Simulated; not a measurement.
# Electron bands of PtSeS

A single layer of PtSeS with a hexagonal cell, 2.6 Å from its lowest to its highest nuclei; a = 3.624 Å in the plane. The plot shows bands calculated with the PBE functional (a plane-wave cutoff of 420 eV and 6 × 6 × 1 k-points). Dots are the computed points. Zero is the top of the valence band.

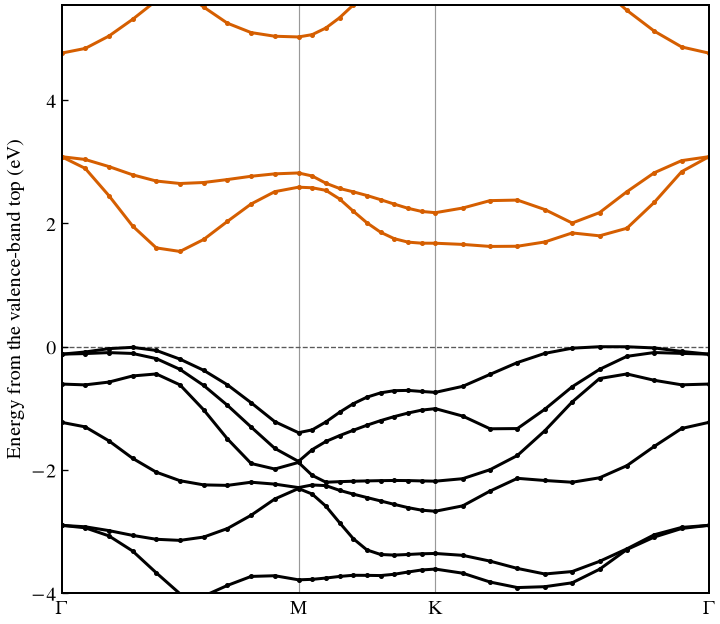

**Where on the path is the highest filled state?** Between Γ and K (about 40 % of the way from Γ). Another maximum, between Γ and M (about 30 % of the way from Γ), lies only 10 meV lower.

**Where does the lowest empty state lie?** Between Γ and M (about 50 % of the way from Γ).

**Is the gap on this path direct, and how large is it?** Indirect, 1.55 eV; the smallest vertical gap is 1.66 eV.

Gaps from PBE tend to fall short of measured ones, often by a third or more. Spin–orbit coupling is left out.

The run (SCF and bands, PBE, PtSeS, 3 atoms, k-mesh 6×6×1, cutoff 420 eV) took 4.8 s on 4 threads of Arm Neoverse V1, shared host.
